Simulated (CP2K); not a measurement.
# H2O (water): Pade/SZV-MOLOPT-SR-GTH (core potential)

Aim: the vertical electron affinity of H2O (water) at Pade/SZV-MOLOPT-SR-GTH (core potential), from 2 runs. 

The results are computed with CP2K 2026.2.

1 further run of the same task is left out (set aside as unsound or not needed).

**1. The system as given**

H2O has 3 atoms, charge 0, and is taken as a singlet. SMILES: `O`. The coordinates come from a PBE0-D4/def2-TZVP relaxation.

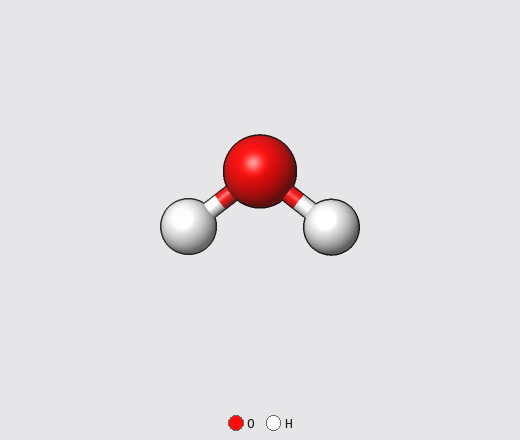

The structure, seen from a chosen angle (oxygen red, hydrogen white).

**2. A single-point energy at Pade/SZV-MOLOPT-SR-GTH (core potential)**

Contents of mol.inp:

```
&GLOBAL
   PROJECT mol
   RUN_TYPE ENERGY
   PRINT_LEVEL MEDIUM
&END GLOBAL

&FORCE_EVAL
   METHOD QUICKSTEP
   &DFT
      BASIS_SET_FILE_NAME BASIS_MOLOPT
      POTENTIAL_FILE_NAME GTH_POTENTIALS
      CHARGE 0
      MULTIPLICITY 1
      &QS
         METHOD GPW
         EPS_DEFAULT 1.0E-10
      &END QS
      &MGRID
         CUTOFF 400
         REL_CUTOFF 50
         NGRIDS 4
      &END MGRID
      &POISSON
         PERIODIC NONE
         POISSON_SOLVER WAVELET
      &END POISSON
      &SCF
         SCF_GUESS ATOMIC
         EPS_SCF 1.0E-06
         MAX_SCF 40
         &OT ON
            MINIMIZER DIIS
            PRECONDITIONER FULL_ALL
         &END OT
         &OUTER_SCF
            EPS_SCF 1.0E-06
            MAX_SCF 8
         &END OUTER_SCF
      &END SCF
      &XC
         &XC_FUNCTIONAL PADE
         &END XC_FUNCTIONAL
      &END XC
      &PRINT
         &MOMENTS
            PERIODIC F
            REFERENCE COM
            MAX_MOMENT 1
         &END MOMENTS
         &MO_CUBES
            NLUMO 1
            NHOMO -1
            WRITE_CUBE F
         &END MO_CUBES
         &HIRSHFELD OFF
         &END HIRSHFELD
      &END PRINT
   &END DFT
   &SUBSYS
      &CELL
         ABC [angstrom] 11.3 11.3 11.3
         PERIODIC NONE
      &END CELL
      &COORD
         O     -0.302700     0.200200    -0.140600
         H      0.466500     0.548400     0.315300
         H     -0.163800    -0.748600    -0.174700
      &END COORD
      &TOPOLOGY
         &CENTER_COORDINATES
         &END CENTER_COORDINATES
      &END TOPOLOGY
      &KIND O
         BASIS_SET SZV-MOLOPT-SR-GTH-q6
         POTENTIAL GTH-PADE-q6
      &END KIND
      &KIND H
         BASIS_SET SZV-MOLOPT-SR-GTH-q1
         POTENTIAL GTH-PADE-q1
      &END KIND
   &END SUBSYS
&END FORCE_EVAL
```

Run with:

```bash
$ OMP_NUM_THREADS=1 cp2k.psmp -i mol.inp -o mol.out
```

What it wrote:

```text
CP2K| version string:                                       CP2K version 2026.2
[...]
 GLOBAL| Method name                                                        CP2K
[...]
 GLOBAL| Run type                                                         ENERGY
[...]
 DFT| Spin restricted Kohn-Sham (RKS) calculation                            RKS
 DFT| Multiplicity                                                             1
[...]
 DFT| Charge                                                                   0
[...]
 FUNCTIONAL| PADE:
 QS| Method:                                                                 GPW
[...]
 QS| Density cutoff [a.u.]:                                                200.0
[...]
 QS| Relative density cutoff [a.u.]:                                        25.0
[...]
                             - Atoms:                                          3
[...]
                             - Spherical basis functions:                      6
[...]
 Number of electrons:                                                          8
[...]
     1 OT DIIS     0.15E+00    1.4     1.06166720       -15.9514969913 -1.60E+01
[...]
    31 OT DIIS     0.15E+00    1.0     0.00000040       -17.0905153689 -1.83E-11
  *** SCF run converged in    31 steps ***
[...]
  Overlap energy of the core charge distribution:               0.00000008084025
  Self energy of the core charge distribution:                -43.83289054591484
  Core Hamiltonian energy:                                     13.03540320885932
  Hartree energy:                                              17.86944055884383
  Exchange-correlation energy:                                 -4.16246867157236
  Total energy:                                               -17.09051536894380
[...]
                     Mulliken Population Analysis
 #  Atom  Element  Kind  Atomic population                           Net charge
       1     O        1          6.739653                             -0.739653
       2     H        2          0.630160                              0.369840
       3     H        2          0.630187                              0.369813
 # Total charge                              8.000000                 -0.000000
[...]
  Dipole moment [Debye]
    X=  0.1853892E+01 Y= -0.1226012E+01 Z=  0.8611213E+00  Total=      2.3836004
[...]
 HOMO - LUMO gap [eV] :   13.735784
 ENERGY| Total FORCE_EVAL ( QS ) energy [hartree]            -17.090515368943798
[...]
```

Wall time 32 s (1 thread of Arm Neoverse V2, shared host); peak memory 0.83 GiB.

**3. The doublet anion**

Contents of mol.inp:

```
&force_eval
  method Quickstep
  &dft
    basis_set_file_name BASIS_MOLOPT
    potential_file_name GTH_POTENTIALS
    charge -1
    multiplicity 2
    spin_polarized T
    &qs
      method GPW
      eps_default 1.0E-10
    &end qs
    &mgrid
      cutoff 400
      rel_cutoff 50
      ngrids 4
    &end mgrid
    &poisson
      periodic NONE
      poisson_solver WAVELET
    &end poisson
    &scf
      scf_guess ATOMIC
      eps_scf 1.0E-06
      max_scf 40
      &ot ON
        minimizer DIIS
        preconditioner FULL_ALL
      &end ot
      &outer_scf
        eps_scf 1.0E-06
        max_scf 10
      &end outer_scf
    &end scf
    &xc
      &xc_functional PADE
      &end xc_functional
    &end xc
    &print
      &moments
        periodic F
        reference COM
        max_moment 1
      &end moments
      &mo_cubes
        nlumo 5
        nhomo -1
        write_cube F
      &end mo_cubes
      &hirshfeld OFF
      &end hirshfeld
    &end print
  &end dft
  &subsys
    &cell
      abc [angstrom] 11.3 11.3 11.3
      periodic NONE
    &end cell
    &coord
      O     -0.302700     0.200200    -0.140600
      H      0.466500     0.548400     0.315300
      H     -0.163800    -0.748600    -0.174700
    &end coord
    &topology
      &center_coordinates
      &end center_coordinates
    &end topology
    &kind O
      basis_set SZV-MOLOPT-SR-GTH-q6
      potential GTH-PADE-q6
    &end kind
    &kind H
      basis_set SZV-MOLOPT-SR-GTH-q1
      potential GTH-PADE-q1
    &end kind
  &end subsys
&end force_eval

&global
  project mol
  run_type ENERGY
  print_level MEDIUM
&end global
```

Run with:

```bash
$ OMP_NUM_THREADS=1 cp2k.psmp mol.inp > mol.out
```

What it wrote:

```text
CP2K| version string:                                       CP2K version 2026.2
[...]
 GLOBAL| Method name                                                        CP2K
[...]
 GLOBAL| Run type                                                         ENERGY
[...]
 DFT| Spin unrestricted (spin-polarized) Kohn-Sham calculation               UKS
 DFT| Multiplicity                                                             2
[...]
 DFT| Charge                                                                  -1
[...]
 FUNCTIONAL| PADE:
 QS| Method:                                                                 GPW
[...]
 QS| Density cutoff [a.u.]:                                                200.0
[...]
 QS| Relative density cutoff [a.u.]:                                        25.0
[...]
                             - Atoms:                                          3
[...]
                             - Spherical basis functions:                      6
[...]
 Number of electrons:                                                          5
[...]
     1 OT DIIS     0.15E+00    1.7     0.36880588       -15.7787193547 -1.58E+01
[...]
    13 OT DIIS     0.15E+00    1.6     0.00000037       -16.5625849800 -7.10E-11
  *** SCF run converged in    13 steps ***
[...]
  Overlap energy of the core charge distribution:               0.00000008084025
  Self energy of the core charge distribution:                -43.83289054591484
  Core Hamiltonian energy:                                     15.08182889592268
  Hartree energy:                                              16.93196413036068
  Exchange-correlation energy:                                 -4.74348754122398
  Total energy:                                               -16.56258498001521
[...]
                     Mulliken Population Analysis
 #  Atom  Element  Kind  Atomic population (alpha,beta) Net charge  Spin moment
       1     O        1         3.595843     3.263712    -0.859555     0.332131
       2     H        2         0.702201     0.368109    -0.070310     0.334092
       3     H        2         0.701956     0.368179    -0.070135     0.333777
 # Total charge and spin        5.000000     4.000000    -1.000000     1.000000
[...]
  Dipole moment [Debye]
    X=  0.1461958E+00 Y= -0.9746749E-01 Z=  0.6781533E-01  Total=      0.1883402
[...]
 HOMO - LUMO gap [eV] :   15.185280
 ENERGY| Total FORCE_EVAL ( QS ) energy [hartree]            -16.562584980015210
[...]
```

Wall time 83 s (1 thread of Arm Neoverse V2, shared host); peak memory 0.92 GiB.

**4. What came out**

Level: Pade/SZV-MOLOPT-SR-GTH (core potential).

| quantity | value |
| --- | --- |
| singlet H2O: total energy | -17.09052 Eh |
| singlet H2O: dipole moment | 2.38 D |
| singlet H2O: HOMO energy | -6.06 eV |
| singlet H2O: LUMO energy | 7.68 eV |
| singlet H2O: HOMO–LUMO gap | 13.74 eV |
| doublet anion: total energy | -16.56258 Eh |
| doublet anion: HOMO energy (highest over α and β) | 21.33 eV |
| doublet anion: LUMO energy (lowest over α and β) | 23.45 eV |
| doublet anion: ⟨S²⟩ | 0.751 |
| vertical electron affinity (to the doublet anion) | -14.366 eV |

In words: The anion lies 14.37 eV (1386 kJ/mol) above the neutral: the electron isn't bound at this level, and such a value depends on the basis. Without diffuse functions anions come out too high. In a minimal basis such a difference can be off by several eV, whatever the method. The HOMO (doublet anion) lies at positive energy, 21.33 eV; only total energies tell whether the electron is bound.
